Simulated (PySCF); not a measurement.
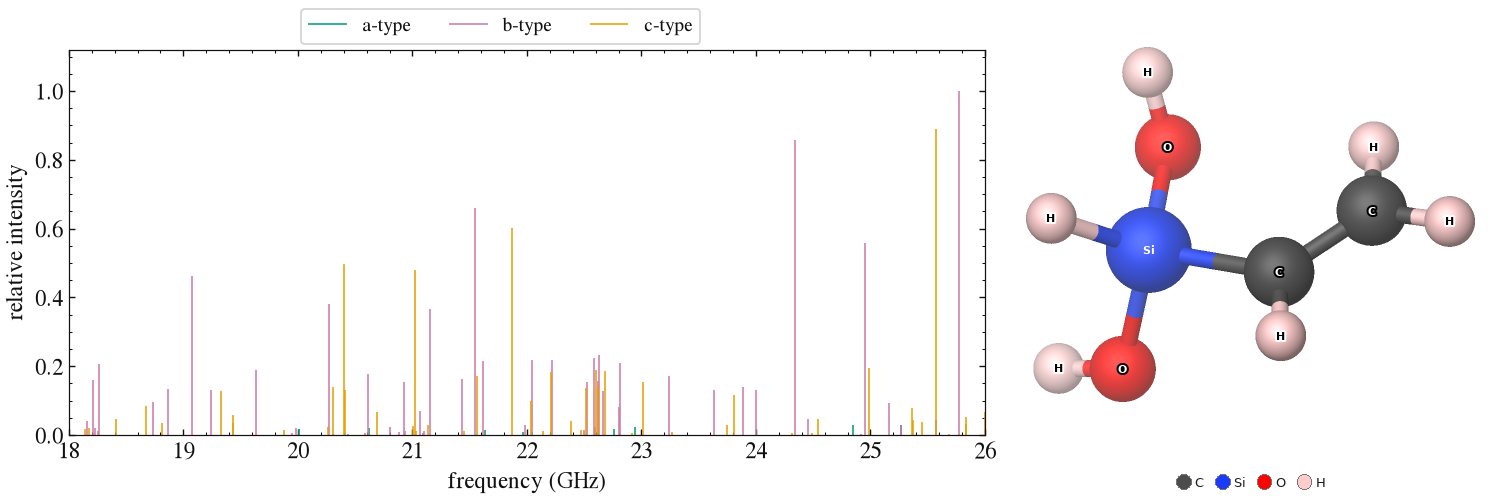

C₂H₆O₂Si, SMILES C=C[SiH](O)O. Simulated rotational absorption lines between 18 and 26 GHz at 5 K: rigid rotor with the equilibrium constants and dipole of one optimised conformer (PBE0-D3(BJ)/def2-SVP, PySCF 2.14.0), commonest isotopes; no centrifugal distortion, hyperfine structure, internal rotation or nuclear-spin weights; lines within 1 MHz of each other are summed. Lines of different type are drawn apart.

Question: What are the rotational constants, and what kind of rotor is it?

Answer: Rotational constants A, B, C = 5.977, 3.095, 2.340 GHz; Ray's κ = −0.58, an asymmetric top on the prolate side.

Question: Assign the strongest lines, as J(Ka,Kc).

Answer:
```csv
GHz,upper,lower,type,relative intensity
25.77,"5(1,5)","4(0,4)",b,1.00
25.58,"3(2,1)","2(1,1)",c,0.89
24.34,"5(0,5)","4(1,4)",b,0.86
21.55,"4(1,4)","3(0,3)",b,0.66
21.87,"3(1,2)","2(0,2)",c,0.60
24.95,"3(2,2)","2(1,1)",b,0.56
20.40,"2(2,0)","1(1,0)",c,0.50
21.02,"2(2,1)","1(1,1)",c,0.48
```

Note: coarse grid, loose stop and no frequency check, small forces are noise and the end may be a saddle.

Run time: the PBE0-D3(BJ)/def2-SVP geometry optimisation behind this (11 atoms in its input) took 30 s of wall time on one thread of Arm Neoverse V2, with a peak memory of 0.43 GiB. The host was shared with other jobs.
